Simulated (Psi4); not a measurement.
**MP3/def2-TZVPPD run of HCl (hydrogen chloride)**

Aim: the vertical ionisation energy of HCl (hydrogen chloride) at MP3/def2-TZVPPD, from 2 runs. 

The calculation is run with Psi4 1.11.

**1. Starting point**

HCl has 2 atoms, charge 0, and is taken as a singlet. SMILES: `Cl`. The shape is that of a PBE0-D4/def2-TZVP optimisation.

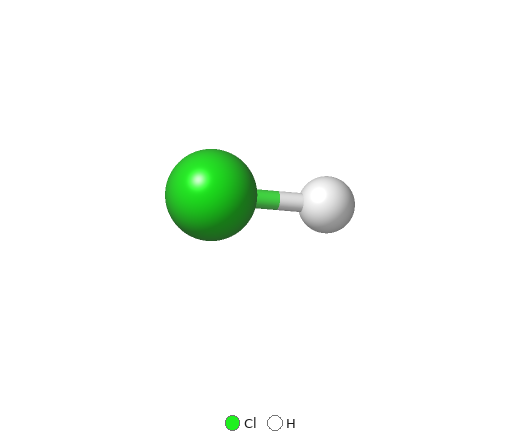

The structure, seen from a chosen angle (chlorine green, hydrogen white).

**2. A single-point energy at MP3/def2-TZVPPD**

The input, clh.xyz:

```xyz
2
ClH
Cl     0.546000    -0.178500     0.280800
H     -0.546000     0.178500    -0.280800
```

The input, calc.py:

```python
import psi4

psi4.set_memory('1600 MB')
psi4.set_num_threads(1)
psi4.core.set_output_file('psi4.out', False)

with open('clh.xyz') as f:
    atoms = ''.join(f.readlines()[2:])
geom = psi4.geometry('0 1\n' + atoms + 'symmetry c1\nno_reorient\nno_com')

psi4.set_options({
    'basis': 'def2-TZVPPD',
    'reference': 'rhf',
    'puream': True,
    'e_convergence': 1e-09,
    'd_convergence': 1e-08,
    'scf_type': 'pk',
    'num_frozen_docc': 5,
    'mp_type': 'conv',
})

e_tot, wfn = psi4.energy("mp3", molecule=geom, return_wfn=True)
print('E =', round(e_tot, 9))
```

Command:

```console
$ python calc.py
```

psi4.out:

```text
[...]
  Running in c1 symmetry.
[...]
  Nuclear repulsion =    7.034776949773978
[...]
  Multiplicity = 1
[...]
  Nalpha       = 9
  Nbeta        = 9
[...]
    Number of basis functions: 68
[...]
   @RHF iter   1:  -460.07835491748625   -1.63805e-01   3.02912e-03 DIIS/ADIIS
[...]
   @RHF iter  10:  -460.09991973279580   -3.41061e-13   1.76016e-09 DIIS
[...]
    Orbital Energies [Eh]
    ---------------------
    Doubly Occupied:
       1A   -104.847787     2A    -10.575716     3A     -8.042931
       4A     -8.041106     5A     -8.041106     6A     -1.116632
       7A     -0.625410     8A     -0.476978     9A     -0.476978
[...]
  @RHF Final Energy:  -460.09991973279580
   => Energetics <=
    Nuclear Repulsion Energy =              7.0347769497739776
    One-Electron Energy =                -649.7801033856742379
    Two-Electron Energy =                 182.6454067031044133
    Total Energy =                       -460.0999197327957972
[...]
 Multipole Moments:
 ------------------------------------------------------------------------------------
     Multipole            Electronic (a.u.)      Nuclear  (a.u.)        Total (a.u.)
 ------------------------------------------------------------------------------------
 L = 1.  Multiply by 2.5417464519 to convert [e a0] to [Debye]
 Dipole X            :        -16.9073359           16.5086474           -0.3986885
 Dipole Y            :          5.5273983           -5.3970578            0.1303405
 Dipole Z            :         -8.6952013            8.4901615           -0.2050398
 Magnitude           :                                                    0.4668859
[...]
	SCS-MP2 Total Energy (a.u.)        :  -460.30448093151927
	SOS-MP2 Total Energy (a.u.)        :  -460.30422157412039
[...]
	SOS-PI-MP2 Total Energy (a.u.)     :  -460.31993710037614
[...]
	MP2 Total Energy (a.u.)            :  -460.30499964631724
[...]
	SCS-MP3 Total Energy (a.u.)        :  -460.30967957212454
[...]
	MP3 Total Energy (a.u.)            :  -460.32579420873839
[...]
```

Standard output:

```text
E = -460.325794209
```

Wall time 3.3 s (1 thread of Intel Xeon Platinum 8488C (Sapphire Rapids), shared host); peak memory 0.38 GiB.

**3. The doublet cation, same level**

The input, clh_ase.py:

```python
import numpy as np
from ase.calculators.psi4 import Psi4
from ase import Atoms

a = Atoms(['Cl', 'H'], positions=[
    [0.546000, -0.178500, 0.280800],
    [-0.546000, 0.178500, -0.280800],
])
calc = Psi4(atoms=a, method='mp3', basis='def2-TZVPPD', memory='1600MB', num_threads=1, charge=1, multiplicity=2, label='psi4-calc', reference='uhf')
calc.psi4.set_options({'puream': True, 'e_convergence': 1e-09, 'd_convergence': 1e-08, 'scf_type': 'pk', 'num_frozen_docc': 5, 'maxiter': 200, 'mp_type': 'conv'})
a.calc = calc

print(f'energy: {a.get_potential_energy():.6f} eV')
```

Command:

```console
$ python clh_ase.py
```

psi4-calc.dat:

```text
[...]
  Running in c1 symmetry.
[...]
  Nuclear repulsion =    7.034776949773978
[...]
  Multiplicity = 2
[...]
  Nalpha       = 9
  Nbeta        = 8
[...]
    Number of basis functions: 68
[...]
   @UHF iter   1:  -459.63171066764636    2.82839e-01   3.62601e-03 DIIS/ADIIS
[...]
   @UHF iter  13:  -459.67644102248562   -1.42109e-12   1.88380e-09 DIIS
[...]
   @S^2 Observed:                7.618624919E-01
[...]
    Orbital Energies [Eh]
    ---------------------
    Alpha Occupied:
       1A   -105.301751     2A    -11.023147     3A     -8.509565
       4A     -8.485213     5A     -8.483343     6A     -1.557523
       7A     -1.008914     8A     -0.952251     9A     -0.871379
    Alpha Virtual:
      10A     -0.162662    11A     -0.087421    12A     -0.080501
      13A     -0.077185    14A     -0.072756    15A     -0.021658
      16A     -0.004634    17A      0.013420    18A      0.014856
      19A      0.104287    20A      0.113437    21A      0.138475
      22A      0.149353    23A      0.280733    24A      0.330023
      25A      0.360763    26A      0.384534    27A      0.406832
[...]
  @UHF Final Energy:  -459.67644102248562
   => Energetics <=
    Nuclear Repulsion Energy =              7.0347769497739776
    One-Electron Energy =                -642.2447804816807775
    Two-Electron Energy =                 175.5335625094211025
    Total Energy =                       -459.6764410224856192
  UHF NO Occupations:
  HONO-2 :    7  A 1.9996110
  HONO-1 :    8  A 1.9947328
[...]
 Multipole Moments:
 ------------------------------------------------------------------------------------
     Multipole            Electronic (a.u.)      Nuclear  (a.u.)        Total (a.u.)
 ------------------------------------------------------------------------------------
 L = 1.  Multiply by 2.5417464519 to convert [e a0] to [Debye]
 Dipole X            :          0.4619011           -1.0230426           -0.5611415
 Dipole Y            :         -0.1510061            0.3344562            0.1834501
 Dipole Z            :          0.2375491           -0.5261362           -0.2885870
 Magnitude           :                                                    0.6571272
[...]
	SCS-MP2 Total Energy (a.u.)        :  -459.84016135075007
	SOS-MP2 Total Energy (a.u.)        :  -459.84125222127903
[...]
	SOS-PI-MP2 Total Energy (a.u.)     :  -459.85393000580160
[...]
	MP2 Total Energy (a.u.)            :  -459.83797960969224
[...]
	SCS-MP3 Total Energy (a.u.)        :  -459.84596518260582
[...]
	MP3 Total Energy (a.u.)            :  -459.86119493711533
[...]
```

On the terminal:

```text
energy: -12513.460493 eV
```

Wall time 5.4 s (1 thread of Intel Xeon Platinum 8488C (Sapphire Rapids), shared host); peak memory 0.41 GiB.

**4. Results**

At MP3/def2-TZVPPD, 5 core orbitals frozen:

| quantity | value |
| --- | --- |
| singlet HCl: total energy | -460.32579 Eh |
| singlet HCl: HOMO energy (Hartree–Fock orbitals) | -12.98 eV |
| singlet HCl: LUMO energy (Hartree–Fock orbitals) | 1.90 eV |
| singlet HCl: HOMO–LUMO gap (Hartree–Fock orbitals) | 14.88 eV |
| singlet HCl: correlation energy (5 core orbitals frozen) | -225.9 mEh |
| doublet cation: total energy | -459.86119 Eh |
| doublet cation: HOMO energy (Hartree–Fock orbitals) (highest over α and β) | -23.04 eV |
| doublet cation: LUMO energy (Hartree–Fock orbitals) (lowest over α and β) | -10.29 eV |
| doublet cation: correlation energy (5 core orbitals frozen) | -184.8 mEh |
| doublet cation: ⟨S²⟩ of the reference determinant | 0.762 |
| vertical ionisation energy (to the doublet cation) | 12.642 eV |

The vertical ionisation energy comes to 12.64 eV (292 kcal/mol).
